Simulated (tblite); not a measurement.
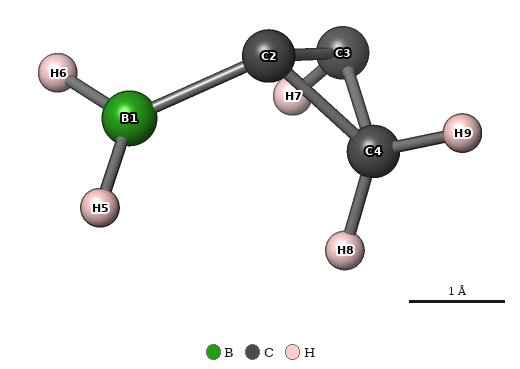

*The input geometry (ball-and-stick view, seen at an oblique angle; atoms are numbered from 1 in the order of the input).*

Bond lengths as drawn: B–C 1.62 Å, B–H 1.18 Å, C–C 1.51 to 1.52 Å and C–H 1.10 to 1.13 Å.

## Run report: C3H5B (charge −1), geometry relaxation

C3H5B, charge −1, multiplicity 2, SMILES B[C-]1[CH]C1, computed with GFN2-xTB geometry optimisation, gas phase (tblite 0.8.0).

It belongs to a series of runs on one base structure; here: electron added.

### Input file
```
{"job": {"kind": "relax", "xc": "GFN2-xTB", "basis": "xTB"}, "charge": -1, "multiplicity": 2}
B      1.451900     0.106400     0.007700
C      0.105500     0.226300    -0.877200
C     -1.014100     0.929900    -0.124900
C     -1.036500    -0.567700    -0.273700
H      1.924400    -0.949900     0.227700
H      1.961700     1.085100     0.416100
H     -0.761000     1.221400     0.911800
H     -0.844900    -1.111100     0.694400
H     -1.773500    -0.934200    -1.007100
```

The first line tells a small driver script what to run in tblite; the rest is the geometry in Å.

Run as:
```bash
OMP_NUM_THREADS=1 python <driver script> task.json out
```

### Output
```
step      E/eV     max force
  0    -277.13557    4.162
  1    -277.53109    2.746
  2    -277.74598    3.316
  3    -277.85867    1.416
  4    -278.01263    1.086
  5    -278.11906    1.147
  6    -278.19851    1.133
  7    -278.29863    0.889
  8    -278.40060    1.188
  9    -278.51056    1.132
 10    -278.60706    1.038
 11    -278.69743    0.789
 12    -278.76917    1.095
 13    -278.81776    0.840
 14    -278.84101    0.518
 15    -278.85910    0.511
 16    -278.87328    0.374
 17    -278.89057    0.324
 18    -278.90399    0.323
 19    -278.91869    0.237
 20    -278.92556    0.201
 21    -278.92888    0.150
 22    -278.93131    0.154
 23    -278.93428    0.151
 24    -278.93647    0.122
 25    -278.93765    0.076
 26    -278.93818    0.061
 27    -278.93844    0.044
 28    -278.93860    0.042
 29    -278.93874    0.036
 30    -278.93895    0.050
 31    -278.93924    0.054
 32    -278.93954    0.042
 33    -278.93977    0.041
 34    -278.93996    0.041
 35    -278.94018    0.044
 36    -278.94037    0.043
 37    -278.94049    0.028
 38    -278.94053    0.017
 39    -278.94056    0.018
 40    -278.94058    0.012
 41    -278.94059    0.010
```

### Trajectory as extended XYZ (Å, eV, eV/Å), 12 of the 42 frames kept, from step=0 to step=41
```
9
Properties=species:S:1:pos:R:3:forces:R:3 step=0 energy=-277.13557
B     1.4519    0.1064    0.0077   -2.0520   0.5680  -2.3000
C     0.1055    0.2263   -0.8772    0.9730   0.3320   4.0330
C    -1.0141    0.9299   -0.1249    1.6330  -0.8900  -0.5980
C    -1.0365   -0.5677   -0.2737   -0.2040   0.3980  -0.5220
H     1.9244   -0.9499    0.2277    0.1670  -0.2560   0.1240
H     1.9617    1.0851    0.4161    0.4480   0.1960   0.0140
H    -0.7610    1.2214    0.9118   -0.4040   0.6750  -0.3030
H    -0.8449   -1.1111    0.6944   -0.5360  -0.4900  -1.1140
H    -1.7735   -0.9342   -1.0071   -0.0250  -0.5330   0.6660
9
Properties=species:S:1:pos:R:3:forces:R:3 step=4 energy=-278.01263
B     1.4881    0.1223   -0.0756   -0.2270  -0.0680  -0.2840
C     0.1366    0.2229   -0.6530    0.9970   0.0190   0.4290
C    -0.9626    0.9373   -0.1229   -0.3920  -0.1560  -0.0770
C    -1.0578   -0.5650   -0.2903   -0.3190   0.1670   0.1740
H     1.9263   -0.9428    0.2150    0.3940  -0.2580  -0.1300
H     1.9933    1.0863    0.3899    0.5080   0.2660  -0.1760
H    -0.8207    1.3018    0.8875   -0.5240   0.6750   0.2640
H    -0.9054   -1.1726    0.6042   -0.3910  -0.5660   0.0810
H    -1.7843   -0.9843   -0.9800   -0.0450  -0.0790  -0.2800
9
Properties=species:S:1:pos:R:3:forces:R:3 step=7 energy=-278.29863
B     1.5982    0.1192   -0.1145   -0.6310  -0.0400   0.3500
C     0.1804    0.2139   -0.4601   -0.6230   0.0350  -0.1610
C    -0.9715    0.9422   -0.0964    0.2630  -0.3210   0.4230
C    -1.1012   -0.5553   -0.2739    0.2380  -0.3310   0.2210
H     1.9880   -0.9688    0.1769    0.6090  -0.0920  -0.2180
H     2.0952    1.1157    0.3289    0.5030  -0.0770  -0.2890
H    -0.9648    1.4634    0.8806   -0.5640  -0.0550  -0.3730
H    -1.0217   -1.2997    0.5421   -0.2730   0.2170   0.3960
H    -1.7891   -1.0245   -1.0087    0.4780   0.6640  -0.3490
9
Properties=species:S:1:pos:R:3:forces:R:3 step=11 energy=-278.69743
B     1.6103    0.0977   -0.0684    0.4590  -0.0710   0.2410
C     0.1617    0.1949   -0.2907    0.4220  -0.1250   0.5500
C    -0.9950    0.8847    0.0240   -0.1550  -0.0260  -0.1380
C    -1.1212   -0.5962   -0.2070   -0.0770   0.2240  -0.0430
H     2.1885   -0.9991    0.0705   -0.2350   0.5850  -0.3150
H     2.3063    1.1106    0.1843   -0.4080  -0.6150  -0.2780
H    -1.2498    1.6102    0.7975   -0.1600  -0.4430  -0.1210
H    -1.2118   -1.3830    0.5795   -0.1140   0.4360  -0.0740
H    -1.6754   -0.9138   -1.1148    0.2680   0.0340   0.1780
9
Properties=species:S:1:pos:R:3:forces:R:3 step=15 energy=-278.85910
B     1.6484    0.0781   -0.0182    0.0320  -0.0740  -0.0930
C     0.1948    0.1717   -0.0770   -0.3430   0.0350   0.0160
C    -0.9870    0.8664    0.0774    0.2490   0.0250  -0.2010
C    -1.1209   -0.5832   -0.1818    0.1660   0.0600  -0.0010
H     2.2596   -0.9412   -0.0419    0.0200  -0.4920  -0.1370
H     2.3572    1.0273    0.0662    0.0710   0.4870   0.1050
H    -1.4303    1.5979    0.7154   -0.1840   0.1100   0.2940
H    -1.3432   -1.3471    0.5808   -0.1900   0.0870   0.1460
H    -1.5651   -0.8638   -1.1460    0.1780  -0.2370  -0.1290
9
Properties=species:S:1:pos:R:3:forces:R:3 step=19 energy=-278.91869
B     1.6614    0.0663   -0.0265    0.1450   0.0370   0.0020
C     0.2029    0.1693   -0.0183    0.0940   0.0320  -0.0750
C    -0.9678    0.8942    0.0628   -0.2040  -0.0540  -0.0650
C    -1.1038   -0.5674   -0.1813   -0.1370  -0.1070   0.0010
H     2.2497   -0.9968   -0.1008   -0.1030   0.1940  -0.0600
H     2.3447    1.0711    0.0635   -0.0590  -0.2250   0.0440
H    -1.4777    1.5676    0.7350    0.0940  -0.0030   0.0510
H    -1.4061   -1.2899    0.5996   -0.0510   0.0940   0.0630
H    -1.4899   -0.9084   -1.1592    0.2210   0.0320   0.0390
9
Properties=species:S:1:pos:R:3:forces:R:3 step=22 energy=-278.93131
B     1.6625    0.0646   -0.0230   -0.1430   0.0260  -0.0510
C     0.2046    0.1729   -0.0226   -0.0570   0.0470   0.0410
C    -0.9747    0.8949    0.0456   -0.0020   0.0440  -0.0750
C    -1.1017   -0.5683   -0.1801    0.0340   0.0190   0.0270
H     2.2354   -0.9925   -0.1225    0.0140   0.0390  -0.0290
H     2.3308    1.0609    0.0705    0.1260  -0.0320   0.0550
H    -1.4744    1.5446    0.7486    0.0540   0.0490   0.0460
H    -1.4206   -1.2551    0.6198   -0.0520  -0.0920   0.0200
H    -1.4484   -0.9161   -1.1615    0.0260  -0.1000  -0.0340
9
Properties=species:S:1:pos:R:3:forces:R:3 step=26 energy=-278.93818
B     1.6519    0.0718   -0.0324    0.0170   0.0090   0.0230
C     0.1959    0.1817   -0.0176   -0.0050  -0.0030  -0.0100
C    -0.9858    0.9033    0.0297   -0.0240  -0.0200   0.0310
C    -1.1032   -0.5692   -0.1767   -0.0240   0.0070  -0.0030
H     2.2278   -0.9834   -0.1350   -0.0240  -0.0080  -0.0300
H     2.3470    1.0498    0.0853    0.0270  -0.0010   0.0140
H    -1.4597    1.5483    0.7595   -0.0080  -0.0120  -0.0340
H    -1.4335   -1.2579    0.6235    0.0320   0.0370  -0.0360
H    -1.4269   -0.9385   -1.1615    0.0100  -0.0090   0.0450
9
Properties=species:S:1:pos:R:3:forces:R:3 step=30 energy=-278.93895
B     1.6526    0.0730   -0.0288   -0.0080   0.0020  -0.0040
C     0.1957    0.1835   -0.0128   -0.0060   0.0230   0.0010
C    -0.9881    0.9021    0.0319    0.0290   0.0200  -0.0130
C    -1.1038   -0.5676   -0.1759    0.0410  -0.0080   0.0010
H     2.2232   -0.9835   -0.1471   -0.0160  -0.0100  -0.0150
H     2.3550    1.0469    0.0878    0.0020  -0.0060   0.0210
H    -1.4670    1.5475    0.7553   -0.0280   0.0170  -0.0010
H    -1.4352   -1.2523    0.6228    0.0080  -0.0320   0.0370
H    -1.4188   -0.9436   -1.1583   -0.0230  -0.0050  -0.0270
9
Properties=species:S:1:pos:R:3:forces:R:3 step=34 energy=-278.93996
B     1.6529    0.0763   -0.0254   -0.0030  -0.0100  -0.0340
C     0.1964    0.1926   -0.0163    0.0060  -0.0030   0.0240
C    -0.9900    0.9031    0.0329   -0.0340  -0.0080  -0.0190
C    -1.0978   -0.5688   -0.1751   -0.0160   0.0060   0.0100
H     2.2079   -0.9855   -0.1635    0.0140  -0.0130  -0.0010
H     2.3667    1.0404    0.1027   -0.0120  -0.0060   0.0190
H    -1.4780    1.5532    0.7471   -0.0030  -0.0080  -0.0150
H    -1.4237   -1.2550    0.6277    0.0330   0.0090  -0.0030
H    -1.4209   -0.9503   -1.1553    0.0150   0.0330   0.0190
9
Properties=species:S:1:pos:R:3:forces:R:3 step=37 energy=-278.94049
B     1.6520    0.0760   -0.0288    0.0050  -0.0100  -0.0070
C     0.1958    0.1972   -0.0136    0.0120  -0.0020  -0.0150
C    -0.9934    0.9037    0.0301   -0.0020  -0.0030   0.0140
C    -1.0950   -0.5687   -0.1730   -0.0250   0.0120   0.0030
H     2.2029   -0.9887   -0.1722    0.0030   0.0100   0.0010
H     2.3696    1.0358    0.1129   -0.0100  -0.0100   0.0040
H    -1.4853    1.5543    0.7406   -0.0060   0.0030  -0.0030
H    -1.4137   -1.2554    0.6316    0.0050   0.0030  -0.0060
H    -1.4194   -0.9483   -1.1527    0.0180  -0.0040   0.0090
9
Properties=species:S:1:pos:R:3:forces:R:3 step=41 energy=-278.94059
B     1.6518    0.0752   -0.0299   -0.0040   0.0010  -0.0010
C     0.1957    0.1982   -0.0148   -0.0030  -0.0010   0.0020
C    -0.9938    0.9041    0.0311    0.0010   0.0030   0.0020
C    -1.0961   -0.5675   -0.1722    0.0090  -0.0030  -0.0010
H     2.2024   -0.9886   -0.1748    0.0040  -0.0030  -0.0020
H     2.3697    1.0336    0.1156   -0.0040   0.0000   0.0010
H    -1.4879    1.5554    0.7393    0.0000   0.0050   0.0000
H    -1.4119   -1.2552    0.6323   -0.0010   0.0000   0.0000
H    -1.4165   -0.9493   -1.1518   -0.0020  -0.0020  -0.0020
```

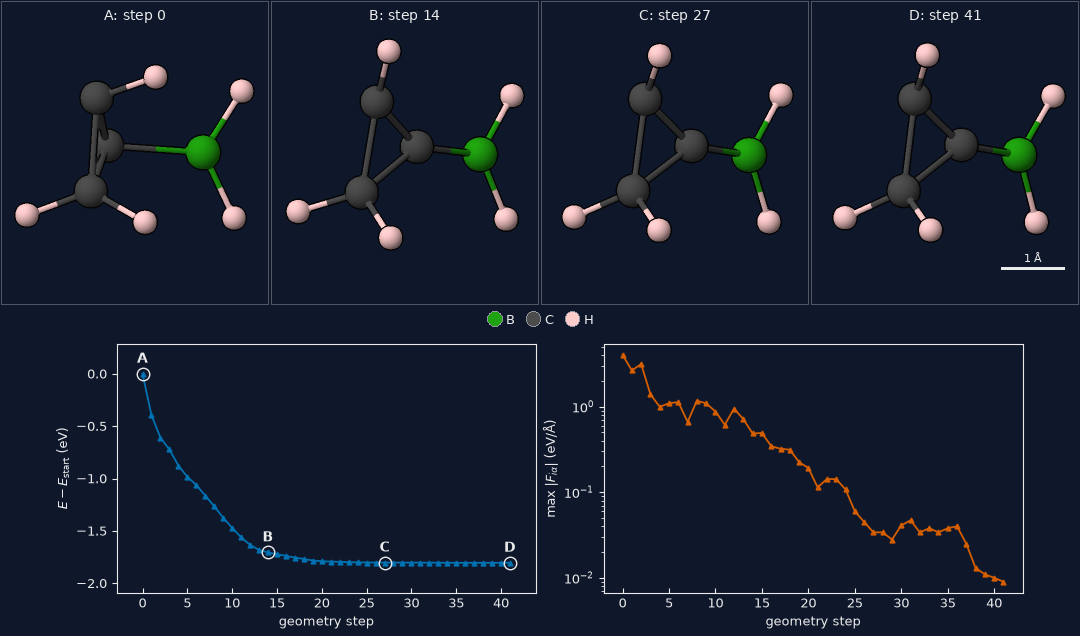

*Frames of the relaxation (ball-and-stick view, seen at a tilt) above the curves, on which the letters mark them (steps are counted from 0).*

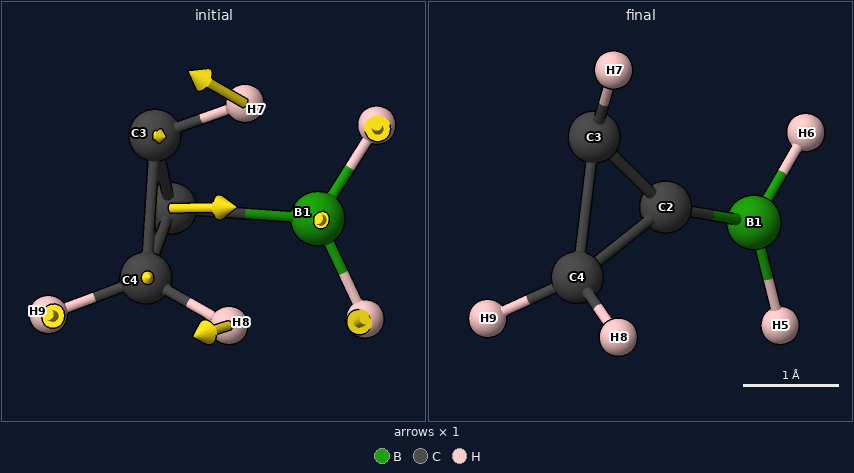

*Before (left) and after (right) the relaxation, at one scale (ball-and-stick view, seen at a tilt). The yellow arrows give the displacements, at true length.*

The energy falls by 1.805 eV in 41 geometry steps. Largest force component: 4 eV/Å at the start, 0.009 eV/Å at the end. The atom that moves furthest after the best rigid fit is C2 (0.86 Å). By element the largest moves are C 0.86 Å, H 0.82 Å, B 0.21 Å. Among the contacts that change: B1–C2 1.616 → 1.461 Å, C2–C3 1.521 → 1.384 Å, B1–H5 1.178 → 1.207 Å, C3–H7 1.106 → 1.082 Å. Among the angles that change: B1–C2–C3 112.1° → 154.1°, B1–C2–C4 111.8° → 144.0°, C2–C3–H7 114.6° → 136.2°. (Atoms are counted from 1 in the order of the input.)

### Key numbers

```json
{"quantity": "outcome", "value": "converged"}
{"quantity": "total energy", "value": "−278.9406 eV"}
{"quantity": "hardware", "value": "1 CPU thread, shared host"}
{"quantity": "peak memory", "value": "0.17 GiB"}
```

Run time: the GFN2-xTB geometry optimisation behind this (9 atoms in its input) took 0.12 s of wall time on one thread of Arm Neoverse V1. The machine was shared with other jobs.
